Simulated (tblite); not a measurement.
## Geometry relaxation of C4H10OS2Si

- system: C4H10OS2Si
- method: GFN2-xTB geometry optimisation, gas phase (tblite 0.8.0)

It belongs to a series of runs on one base structure; here: H on C replaced by SOCH3.

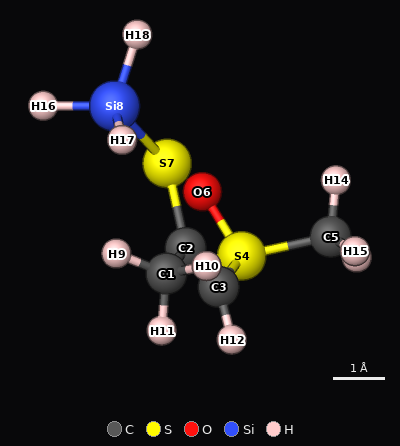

Figure 1. The starting structure (ball-and-stick view, seen at a tilt; atoms are numbered from 1 in the order of the input).

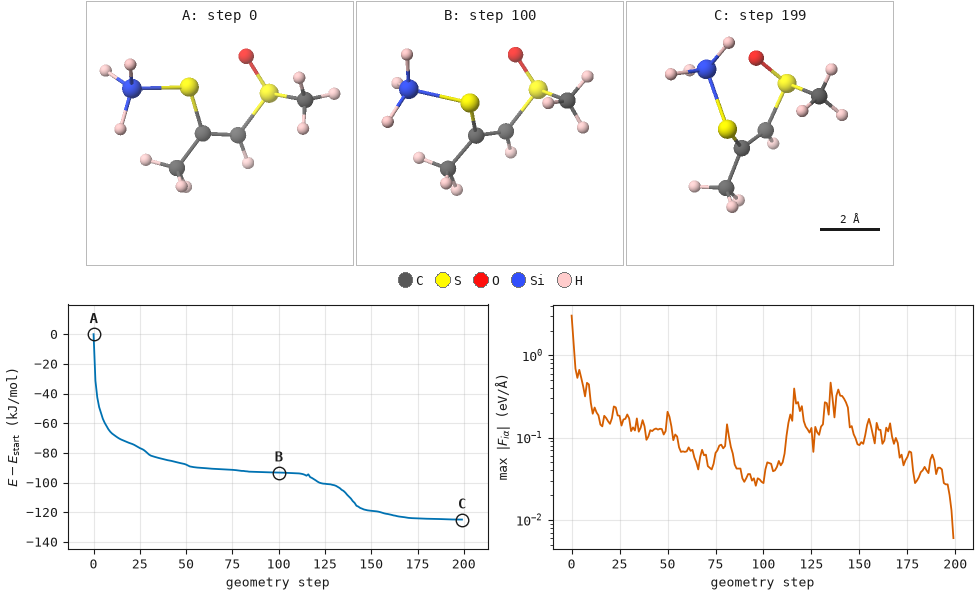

Figure 2. Frames of the relaxation (ball-and-stick view, seen at a tilt) above the curves, on which the letters mark them (steps are counted from 0).

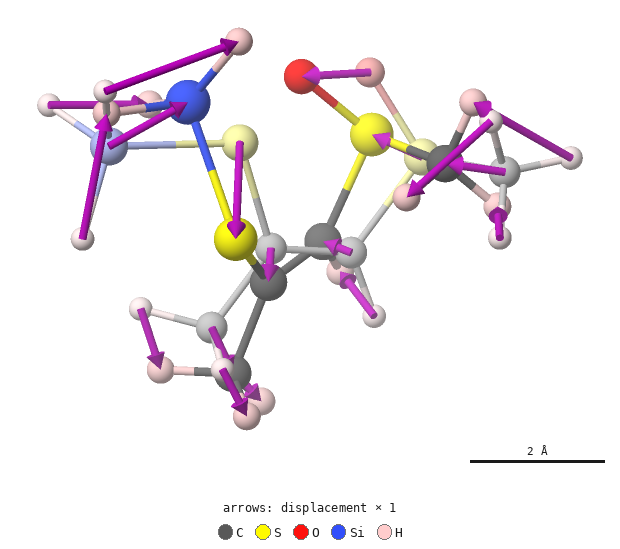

Figure 3. Start (faint) and end (solid) with the displacements as pink arrows, at true length (ball-and-stick view, seen at a tilt). The two geometries are laid on each other by the best rigid fit. The atom that moves furthest after the best rigid fit is H18 (2.25 Å). Largest moves by element: H 2.25 Å, S 1.77 Å, Si 1.39 Å, O 1.13 Å, C 0.94 Å. Distances before and after: S7–Si8 2.156 → 2.217 Å, C1–H11 1.133 → 1.087 Å, C2–S7 1.795 → 1.750 Å, S4–C5 1.800 → 1.837 Å. Among the angles that change: H16–Si8–H18 106.9° → 138.6°, S7–Si8–H17 109.3° → 93.4°, H17–Si8–H18 113.5° → 100.7°. The energy falls by 125.0 kJ/mol in 199 geometry steps. Largest force component: 3 eV/Å at the start, 0.006 eV/Å at the end. (Atoms are counted from 1 in the order of the input.)

These pictures come from the run below.

## Input file
```
{"job": {"kind": "relax", "xc": "GFN2-xTB", "basis": "xTB"}, "charge": 0, "multiplicity": 1}
C      0.844700     1.952600     0.242600
C      0.177200     0.718300    -0.249000
C     -1.054800     0.747900    -0.748400
S     -1.853500    -0.743400    -1.343400
C     -3.023200    -1.238800    -0.068700
O     -0.834200    -1.854800    -1.548800
S      0.964600    -0.893900    -0.190600
Si     2.945100    -0.794000     0.656500
H      1.933000     1.947900     0.014300
H      0.631300     2.169400     1.312400
H      0.366700     2.801600    -0.336200
H     -1.592400     1.712500    -0.805100
H     -3.990300    -1.479600    -0.511400
H     -2.634300    -2.182700     0.390500
H     -3.094600    -0.511800     0.777100
H      3.875800    -0.834900    -0.467700
H      3.101900     0.472000     1.371200
H      3.228300    -1.982000     1.493000
```

The first line tells a small driver script what to run in tblite; the rest is the geometry in Å.

Launched with:
```bash
OMP_NUM_THREADS=1 python <driver script> task.json out
```

## Log
```
step      E/eV     max force
  0    -704.49383    3.299
  1    -704.81899    1.818
  2    -704.93539    0.877
  3    -705.00265    0.629
  4    -705.04479    0.671
  5    -705.08469    0.570
  6    -705.11317    0.447
  7    -705.13619    0.428
  8    -705.15811    0.470
  9    -705.17521    0.444
 10    -705.18814    0.284
 11    -705.19793    0.273
 12    -705.20713    0.259
 13    -705.21608    0.229
 14    -705.22407    0.198
 15    -705.23054    0.159
 16    -705.23577    0.150
 17    -705.24104    0.206
 18    -705.24695    0.210
 19    -705.25234    0.159
 20    -705.25687    0.153
 21    -705.26160    0.184
 22    -705.26748    0.268
 23    -705.27481    0.265
 24    -705.28277    0.188
 25    -705.28965    0.209
 26    -705.29526    0.191
 27    -705.30201    0.237
 28    -705.31204    0.244
 29    -705.32413    0.239
 30    -705.33521    0.222
 31    -705.34277    0.166
 32    -705.34710    0.183
 33    -705.35083    0.149
 34    -705.35476    0.176
 35    -705.35816    0.178
 36    -705.36148    0.180
 37    -705.36531    0.192
 38    -705.36869    0.147
 39    -705.37175    0.119
 40    -705.37422    0.119
 41    -705.37653    0.131
 42    -705.37906    0.129
 43    -705.38203    0.152
 44    -705.38532    0.159
 45    -705.38873    0.161
 46    -705.39198    0.139
 47    -705.39487    0.130
 48    -705.39758    0.153
 49    -705.40054    0.140
 50    -705.40494    0.223
 51    -705.41137    0.218
 52    -705.41791    0.157
 53    -705.42056    0.115
 54    -705.42261    0.139
 55    -705.42430    0.127
 56    -705.42582    0.088
 57    -705.42666    0.092
 58    -705.42747    0.089
 59    -705.42823    0.086
 60    -705.42958    0.074
 61    -705.43060    0.081
 62    -705.43186    0.085
 63    -705.43298    0.090
 64    -705.43395    0.063
 65    -705.43458    0.056
 66    -705.43514    0.057
 67    -705.43582    0.070
 68    -705.43674    0.077
 69    -705.43769    0.065
 70    -705.43838    0.062
 71    -705.43882    0.052
 72    -705.43923    0.053
 73    -705.43990    0.048
 74    -705.44073    0.058
 75    -705.44162    0.076
 76    -705.44261    0.079
 77    -705.44394    0.084
 78    -705.44568    0.087
 79    -705.44752    0.078
 80    -705.44913    0.086
 81    -705.44932    0.198
 82    -705.45137    0.104
 83    -705.45235    0.090
 84    -705.45439    0.086
 85    -705.45487    0.058
 86    -705.45540    0.057
 87    -705.45646    0.053
 88    -705.45682    0.052
 89    -705.45722    0.040
 90    -705.45742    0.034
 91    -705.45774    0.034
 92    -705.45813    0.043
 93    -705.45860    0.044
 94    -705.45902    0.045
 95    -705.45933    0.047
 96    -705.45955    0.035
 97    -705.45972    0.035
 98    -705.45989    0.034
 99    -705.46009    0.034
100    -705.46046    0.038
101    -705.46076    0.043
102    -705.46131    0.052
103    -705.46192    0.054
104    -705.46264    0.059
105    -705.46332    0.053
106    -705.46390    0.051
107    -705.46432    0.057
108    -705.46472    0.063
109    -705.46519    0.046
110    -705.46599    0.066
111    -705.46669    0.088
112    -705.46855    0.143
113    -705.47133    0.201
114    -705.47575    0.248
115    -705.48259    0.205
116    -705.47295    0.511
117    -705.49235    0.358
118    -705.49867    0.276
119    -705.50646    0.224
120    -705.51512    0.285
121    -705.52421    0.190
122    -705.53124    0.197
123    -705.53513    0.151
124    -705.53791    0.143
125    -705.53882    0.155
126    -705.54067    0.082
127    -705.54153    0.195
128    -705.54299    0.137
129    -705.54648    0.144
130    -705.54899    0.167
131    -705.55392    0.187
132    -705.56190    0.355
133    -705.56919    0.287
134    -705.58109    0.255
135    -705.58853    0.515
136    -705.60075    0.379
137    -705.61624    0.240
138    -705.62940    0.346
139    -705.64210    0.409
140    -705.65998    0.388
141    -705.67229    0.325
142    -705.69246    0.305
143    -705.69849    0.297
144    -705.70775    0.250
145    -705.71264    0.170
146    -705.71842    0.161
147    -705.72144    0.126
148    -705.72457    0.133
149    -705.72655    0.095
150    -705.72783    0.087
151    -705.72895    0.113
152    -705.73016    0.099
153    -705.73185    0.119
154    -705.73425    0.155
155    -705.73759    0.175
156    -705.74185    0.152
157    -705.74560    0.135
158    -705.74847    0.111
159    -705.75045    0.189
160    -705.75326    0.164
161    -705.75630    0.141
162    -705.75993    0.115
163    -705.76199    0.118
164    -705.76532    0.162
165    -705.76780    0.148
166    -705.76918    0.162
167    -705.77115    0.107
168    -705.77274    0.090
169    -705.77519    0.102
170    -705.77705    0.097
171    -705.77832    0.076
172    -705.77916    0.062
173    -705.77974    0.048
174    -705.78023    0.053
175    -705.78087    0.062
176    -705.78145    0.070
177    -705.78210    0.070
178    -705.78262    0.045
179    -705.78299    0.033
180    -705.78326    0.033
181    -705.78349    0.036
182    -705.78369    0.038
183    -705.78389    0.053
184    -705.78414    0.054
185    -705.78446    0.043
186    -705.78489    0.046
187    -705.78537    0.061
188    -705.78590    0.069
189    -705.78643    0.058
190    -705.78693    0.041
191    -705.78738    0.046
192    -705.78781    0.050
193    -705.78820    0.046
194    -705.78851    0.034
195    -705.78871    0.027
196    -705.78883    0.027
197    -705.78892    0.020
198    -705.78898    0.014
199    -705.78900    0.008
```

## Trajectory as extended XYZ (Å, eV, eV/Å), 6 of the 200 frames kept, from step=0 to step=199
```
18
Properties=species:S:1:pos:R:3:forces:R:3 step=0 energy=-704.49383
C     0.8447    1.9526    0.2426   -0.0420   1.2530  -0.6640
C     0.1772    0.7183   -0.2490    0.5810  -0.7530   0.3220
C    -1.0548    0.7479   -0.7484   -0.2630   0.2530   0.8360
S    -1.8535   -0.7434   -1.3434    0.7170  -1.0650  -3.0390
C    -3.0232   -1.2388   -0.0687    0.2250  -0.8290   2.4480
O    -0.8342   -1.8548   -1.5488   -1.9710   1.6630   0.5570
S     0.9646   -0.8939   -0.1906    0.4760   0.5390   0.6930
Si    2.9451   -0.7940    0.6565    0.3450   0.0550   0.0960
H     1.9330    1.9479    0.0143   -0.7910   0.0590   0.3890
H     0.6313    2.1694    1.3124    0.3990  -0.4290  -0.6370
H     0.3667    2.8016   -0.3362    0.6680  -0.6620   0.6230
H    -1.5924    1.7125   -0.8051    0.1120  -1.0040  -0.1800
H    -3.9903   -1.4796   -0.5114    0.2330   0.3840   0.0080
H    -2.6343   -2.1827    0.3905   -0.2200   0.6450  -0.4150
H    -3.0946   -0.5118    0.7771   -0.1540  -0.3870  -0.9120
H     3.8758   -0.8349   -0.4677    0.0030   0.0610  -0.0290
H     3.1019    0.4720    1.3712    0.0190  -0.1800   0.0970
H     3.2283   -1.9820    1.4930   -0.3350   0.3970  -0.1930
18
Properties=species:S:1:pos:R:3:forces:R:3 step=40 energy=-705.37422
C     0.8722    1.7959    0.2455   -0.0260   0.0370   0.0220
C     0.1310    0.5591   -0.1546   -0.0030  -0.0140   0.0060
C    -1.0003    0.6221   -0.8504    0.0170   0.0280  -0.0480
S    -1.9977   -0.7042   -1.5831   -0.0330  -0.0870   0.0070
C    -2.8959   -1.1578   -0.0232    0.0060   0.0130   0.0180
O    -1.1470   -1.8532   -1.8817    0.0900   0.0480  -0.0240
S     0.7431   -0.9855    0.4376    0.1030  -0.0420   0.0410
Si    2.8538   -0.6519    0.7251    0.0450   0.0020  -0.0070
H     1.8521    1.8346   -0.2322   -0.0420  -0.0220   0.0000
H     1.0122    1.8120    1.3244    0.0170   0.0280   0.0200
H     0.3116    2.6802   -0.0461   -0.0220   0.0350  -0.0270
H    -1.3846    1.5867   -1.1427   -0.0650   0.0190  -0.0490
H    -3.8562   -1.5772   -0.3111    0.0490   0.0140   0.0550
H    -2.2985   -1.9015    0.4948   -0.0020   0.0700  -0.0220
H    -3.0281   -0.2699    0.5835   -0.0640  -0.0290   0.0000
H     3.4656   -0.3708   -0.5708   -0.0390   0.0030   0.0390
H     3.0313    0.4712    1.6437    0.0440  -0.0550   0.0050
H     3.3268   -1.8833    1.3295   -0.0750  -0.0470  -0.0370
18
Properties=species:S:1:pos:R:3:forces:R:3 step=80 energy=-705.44913
C     0.8151    1.9035    0.2791    0.0270  -0.0050   0.0320
C     0.0758    0.6522   -0.0717    0.0090  -0.0150  -0.0110
C    -0.9615    0.6616   -0.9005   -0.0290  -0.0360   0.0070
S    -1.8726   -0.7608   -1.5727   -0.0200  -0.0300  -0.0180
C    -2.7703   -1.1544   -0.0058   -0.0350   0.0100   0.0240
O    -0.9295   -1.8561   -1.7880    0.0410   0.0320   0.0040
S     0.5929   -0.8394    0.7335   -0.0460   0.0180   0.0130
Si    2.7405   -0.7839    0.6794   -0.0790   0.0340  -0.0010
H     1.7997    1.8902   -0.1874    0.0300   0.0510  -0.0050
H     0.9503    1.9772    1.3547    0.0040  -0.0070   0.0670
H     0.2676    2.7765   -0.0707    0.0440  -0.0070  -0.0110
H    -1.2958    1.5942   -1.3290   -0.0450  -0.0280  -0.0360
H    -3.4465   -1.9776   -0.2150    0.0250  -0.0020   0.0130
H    -2.0483   -1.4395    0.7511   -0.0110   0.0020  -0.0320
H    -3.3277   -0.2761    0.2967   -0.0110   0.0130  -0.0020
H     3.1260   -0.3309   -0.6477    0.0430   0.0020  -0.0320
H     3.2066    0.1346    1.7167    0.0150   0.0060  -0.0270
H     3.0689   -2.1650    0.9656    0.0390  -0.0400   0.0160
18
Properties=species:S:1:pos:R:3:forces:R:3 step=119 energy=-705.50646
C     0.6766    2.1553    0.5220   -0.0320  -0.0010   0.0110
C     0.0800    0.8319    0.1580   -0.0450  -0.0290  -0.1170
C    -0.7530    0.6468   -0.8595    0.0840   0.0540   0.1170
S    -1.3725   -0.9586   -1.4694    0.1370  -0.0350   0.1280
C    -2.6239   -1.1545   -0.1241    0.0880   0.0060   0.0440
O    -0.3341   -1.9599   -1.1998   -0.0680   0.1060  -0.1400
S     0.5443   -0.5082    1.2434    0.2070   0.0090  -0.0850
Si    2.4475   -1.0332    0.3475   -0.2100   0.0380  -0.0360
H     1.7187    2.1906    0.1986   -0.0620   0.0060  -0.0650
H     0.6750    2.2727    1.6026   -0.0660   0.0200   0.0450
H     0.1236    2.9752    0.0643    0.0880  -0.0520  -0.0020
H    -1.0597    1.4821   -1.4750    0.0060  -0.1160  -0.0120
H    -3.0401   -2.1549   -0.1765   -0.0400   0.0370  -0.1100
H    -2.1051   -1.0307    0.8170    0.0060   0.0160   0.1290
H    -3.3862   -0.3957   -0.2511   -0.0350  -0.0350  -0.0280
H     2.3604   -0.8672   -1.0979   -0.0370   0.0410   0.1150
H     3.4080   -0.0770    0.9184   -0.0530  -0.1160  -0.0510
H     2.6319   -2.4083    0.7699    0.0310   0.0520   0.0580
18
Properties=species:S:1:pos:R:3:forces:R:3 step=159 energy=-705.75045
C     0.4199    2.5272    0.4672   -0.0130  -0.0370   0.0190
C     0.2018    1.0702    0.1934   -0.0470  -0.0210   0.0060
C    -0.5648    0.6741   -0.8281   -0.0200  -0.0020   0.0130
S    -0.9678   -1.0051   -1.2917   -0.0290   0.0810  -0.0560
C    -2.3018   -1.2602   -0.0452    0.0340   0.0200  -0.0010
O     0.1599   -1.8714   -0.8244    0.0300  -0.0690  -0.0310
S     0.9629    0.0135    1.3660   -0.0580   0.0980  -0.0270
Si    2.0243   -1.4558    0.1156   -0.0440  -0.0330  -0.0980
H     1.4682    2.7784    0.3105   -0.0060  -0.0380   0.0280
H     0.1834    2.7261    1.5119    0.0170   0.0380  -0.0580
H    -0.1926    3.1480   -0.1826   -0.0180   0.0180   0.0370
H    -1.0058    1.3977   -1.4985    0.0410  -0.0950   0.0020
H    -2.6711   -2.2828   -0.1188    0.1140   0.1510   0.0050
H    -1.8884   -1.0652    0.9406   -0.0770  -0.0210  -0.0460
H    -3.0888   -0.5545   -0.2946    0.0010  -0.0510   0.1080
H     2.2538   -0.8079   -1.1765   -0.0090  -0.0470   0.0800
H     3.3407   -1.2466    0.7539    0.0630   0.0000   0.0450
H     1.6575   -2.7793    0.5896    0.0210   0.0070  -0.0250
18
Properties=species:S:1:pos:R:3:forces:R:3 step=199 energy=-705.78900
C     0.3923    2.5675    0.4174    0.0010  -0.0020   0.0010
C     0.1310    1.1226    0.1261   -0.0040   0.0010   0.0000
C    -0.6081    0.7492   -0.9235    0.0010  -0.0030   0.0040
S    -1.0203   -0.9252   -1.3687   -0.0040   0.0000   0.0020
C    -2.1056   -1.2869    0.0690    0.0030   0.0030   0.0040
O     0.2118   -1.7466   -1.1234    0.0030   0.0020   0.0000
S     0.8200    0.0314    1.3075   -0.0060   0.0040   0.0010
Si    1.8794   -1.5261    0.1392    0.0030  -0.0010   0.0000
H     1.4580    2.7694    0.3211    0.0020  -0.0010  -0.0010
H     0.1114    2.7814    1.4468    0.0010   0.0010  -0.0030
H    -0.1598    3.2173   -0.2573   -0.0010   0.0010   0.0000
H    -0.9968    1.4712   -1.6227    0.0010   0.0020   0.0010
H    -2.3269   -2.3489    0.0613    0.0010  -0.0030  -0.0010
H    -1.5868   -1.0132    0.9816    0.0030  -0.0050   0.0000
H    -3.0146   -0.7078   -0.0458   -0.0040   0.0030  -0.0060
H     2.3695   -0.8684   -1.0648    0.0000   0.0010  -0.0020
H     3.0948   -1.4617    0.9895    0.0000   0.0000  -0.0020
H     1.3422   -2.8189    0.5350   -0.0010  -0.0030   0.0030
```

## Key numbers

```csv
quantity,value
outcome,converged
total energy,−705.7890 eV
hardware,"1 CPU thread, shared host"
wall time,3.4 s
peak memory,0.18 GiB
```

Hardware: one thread of Arm Neoverse N1. The machine was shared with other jobs.
